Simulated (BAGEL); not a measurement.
# HF/STO-3G (density fitting with qzvpp-jkfit) run of CH5ClGa− (SMILES [CH3][GaH2-][Cl])

Aim: the energy change on altering one bond length of CH5ClGa− at HF/STO-3G (density fitting with qzvpp-jkfit), from 2 runs. 

The results are computed with BAGEL 1.2.2.

2 further runs of the same task are left out: 1 that didn't finish, 1 set aside as unsound or not needed.

### 1 The molecule

CH5ClGa− has 8 atoms, charge -1, and is taken as a singlet. SMILES: `[CH3][GaH2-][Cl]`. Geometry: a GFN2-xTB relaxation, a rough one for these elements and not checked as a minimum.

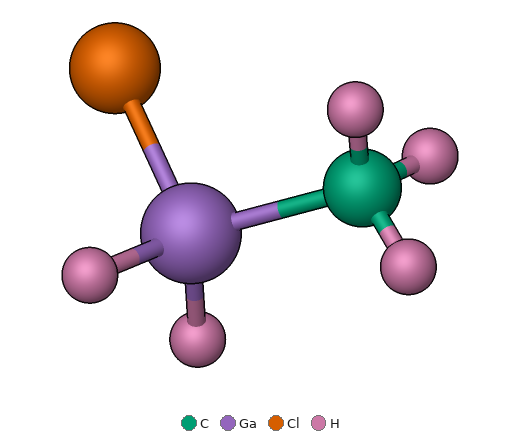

Viewed from a chosen angle; carbon teal, gallium purple, chlorine orange, hydrogen pink.

### 2 The energy at HF/STO-3G (density fitting with qzvpp-jkfit)

input.json reads:

```json
{ "bagel" : [

{
  "title" : "molecule",
  "basis" : "sto-3g",
  "df_basis" : "qzvpp-jkfit",
  "angstrom" : true,
  "geometry" : [
    { "atom" : "C", "xyz" : [   -0.637960,    0.871650,   -0.225700 ] },
    { "atom" : "Ga", "xyz" : [    0.489700,   -0.796190,    0.045540 ] },
    { "atom" : "Cl", "xyz" : [    1.480190,   -0.644310,    1.934430 ] },
    { "atom" : "H", "xyz" : [   -0.034200,    1.789090,   -0.191470 ] },
    { "atom" : "H", "xyz" : [   -1.400830,    0.983110,    0.557500 ] },
    { "atom" : "H", "xyz" : [   -1.175300,    0.892880,   -1.182260 ] },
    { "atom" : "H", "xyz" : [    1.621290,   -0.972240,   -1.025270 ] },
    { "atom" : "H", "xyz" : [   -0.342890,   -2.123990,    0.087220 ] }
  ]
},
{ "title" : "hf", "charge" : -1 },
{ "title" : "print", "file" : "orbitals.molden", "orbitals" : true }

]}
```

On the command line:

```sh
$ BAGEL_NUM_THREADS=1 BAGEL input.json > input.out
```

Standard output:

```text
* using 1 threads per process

  ===============================================================
  ===============================================================

  *** Geometry ***

  { "atom" : "C", "xyz" : [     -1.205570,      1.647180,     -0.426511 ] },
  { "atom" : "Ga", "xyz" : [      0.925399,     -1.504581,      0.086058 ] },
  { "atom" : "Cl", "xyz" : [      2.797154,     -1.217569,      3.655543 ] },
  { "atom" : "H", "xyz" : [     -0.064629,      3.380890,     -0.361826 ] },
  { "atom" : "H", "xyz" : [     -2.647185,      1.857809,      1.053522 ] },
  { "atom" : "H", "xyz" : [     -2.220995,      1.687299,     -2.234148 ] },
  { "atom" : "H", "xyz" : [      3.063794,     -1.837267,     -1.937480 ] },
  { "atom" : "H", "xyz" : [     -0.647968,     -4.013759,      0.164822 ] },

  Number of auxiliary basis functions:      559

  Since a DF basis is specified, we compute 2- and 3-index integrals:
    o Being stored without compression. Storage requirement is 0.006 GB

  Number of basis functions:       37
  Number of electrons      :       59

    * METHOD: MOLECULE                             0.26

  *** RHF ***

  === Nuclear Repulsion ===
   260.1902315708

      * DIIS with orbital gradients will be used.

  === RHF iteration (sto-3g) ===
      0      -2395.74512130          0.00589914           0.04
      1      -2395.77940106          0.00175425           0.04
      2      -2395.78287110          0.00038173           0.04
      3      -2395.78308045          0.00016984           0.04
      4      -2395.78313243          0.00009257           0.04
      5      -2395.78315897          0.00001757           0.04
      6      -2395.78315966          0.00000502           0.04
      7      -2395.78315971          0.00000168           0.04
      8      -2395.78315972          0.00000058           0.04
      9      -2395.78315972          0.00000010           0.04
     10      -2395.78315972          0.00000005           0.04
     11      -2395.78315972          0.00000002           0.04
     12      -2395.78315972          0.00000001           0.04
    * SCF iteration converged.

    * Permanent dipole moment:
           (    0.331966,    -0.306329,     0.256617) a.u.

    * METHOD: HF                                   0.67

    * METHOD: PRINT                                0.00

  ===============================================================
```

Wall time 1.3 s (1 thread of Intel Xeon Platinum 8488C (Sapphire Rapids), shared host); peak memory 0.08 GiB.

### 3 The distorted shape

hf.json reads:

```json
{ "bagel": [

{
  "title": "molecule",
  "basis": "sto-3g",
  "df_basis": "qzvpp-jkfit",
  "angstrom": true,
  "geometry": [
    { "atom": "C", "xyz": [      -0.557340,       0.868465,      -0.082181 ] },
    { "atom": "Ga", "xyz": [       0.570320,      -0.799375,       0.189059 ] },
    { "atom": "Cl", "xyz": [       1.560810,      -0.647495,       2.077949 ] },
    { "atom": "H", "xyz": [       0.046420,       1.785905,      -0.047951 ] },
    { "atom": "H", "xyz": [      -1.320210,       0.979925,       0.701019 ] },
    { "atom": "H", "xyz": [      -1.175300,       0.892880,      -1.182260 ] },
    { "atom": "H", "xyz": [       1.701910,      -0.975425,      -0.881751 ] },
    { "atom": "H", "xyz": [      -0.262270,      -2.127175,       0.230739 ] }
  ]
},

{ "title": "hf", "charge": -1 },

{ "title": "print", "file": "orbitals.molden", "orbitals": true }

]}
```

On the command line:

```sh
$ BAGEL_NUM_THREADS=1 BAGEL hf.json > hf.out
```

Standard output:

```text
* using 1 threads per process

  ===============================================================
  ===============================================================

  *** Geometry ***

  { "atom" : "C", "xyz" : [     -1.053220,      1.641161,     -0.155300 ] },
  { "atom" : "Ga", "xyz" : [      1.077749,     -1.510600,      0.357270 ] },
  { "atom" : "Cl", "xyz" : [      2.949503,     -1.223588,      3.926755 ] },
  { "atom" : "H", "xyz" : [      0.087721,      3.374871,     -0.090614 ] },
  { "atom" : "H", "xyz" : [     -2.494835,      1.851790,      1.324734 ] },
  { "atom" : "H", "xyz" : [     -2.220995,      1.687299,     -2.234148 ] },
  { "atom" : "H", "xyz" : [      3.216144,     -1.843286,     -1.666268 ] },
  { "atom" : "H", "xyz" : [     -0.495618,     -4.019778,      0.436034 ] },

  Number of auxiliary basis functions:      559

  Since a DF basis is specified, we compute 2- and 3-index integrals:
    o Being stored without compression. Storage requirement is 0.006 GB

  Number of basis functions:       37
  Number of electrons      :       59

    * METHOD: MOLECULE                             0.35

  *** RHF ***

  === Nuclear Repulsion ===
   259.4279676150

      * DIIS with orbital gradients will be used.

  === RHF iteration (sto-3g) ===
      0      -2395.72516710          0.00590957           0.06
      1      -2395.75964231          0.00178964           0.04
      2      -2395.76318483          0.00035986           0.05
      3      -2395.76338112          0.00015974           0.05
      4      -2395.76342731          0.00008872           0.05
      5      -2395.76345125          0.00001885           0.06
      6      -2395.76345205          0.00000534           0.05
      7      -2395.76345211          0.00000176           0.05
      8      -2395.76345211          0.00000063           0.05
      9      -2395.76345212          0.00000011           0.06
     10      -2395.76345212          0.00000005           0.06
     11      -2395.76345212          0.00000002           0.05
     12      -2395.76345212          0.00000001           0.06
    * SCF iteration converged.

    * Permanent dipole moment:
           (    0.291515,    -0.297171,     0.192771) a.u.

    * METHOD: HF                                   0.89

    * METHOD: PRINT                                0.00

  ===============================================================
```

It took 1.6 s on 1 thread of Intel Xeon Platinum 8488C (Sapphire Rapids), shared host; peak memory 0.082 GiB.

### 4 Results

At HF/STO-3G (density fitting with qzvpp-jkfit):

| quantity | value |
| --- | --- |
| first shape: total energy | -2395.78316 Eh |
| first shape: HOMO energy | -0.12 eV |
| first shape: LUMO energy | 17.45 eV |
| first shape: HOMO–LUMO gap (to an unbound level, set by the basis) | 17.56 eV |
| distorted shape: total energy | -2395.76345 Eh |
| distorted shape: HOMO energy | -0.16 eV |
| distorted shape: LUMO energy | 17.18 eV |
| distorted shape: HOMO–LUMO gap (to an unbound level, set by the basis) | 17.34 eV |
| energy change with the C1–H6 bond stretched from 1.097 to 1.262 Å | 0.536 eV |

**Reading.** With the C1–H6 bond stretched from 1.097 to 1.262 Å the energy rises by 0.54 eV (51.7 kJ/mol). The first shape isn't relaxed at this level, so the change isn't measured from a minimum. The minimal basis adds a large error of its own.
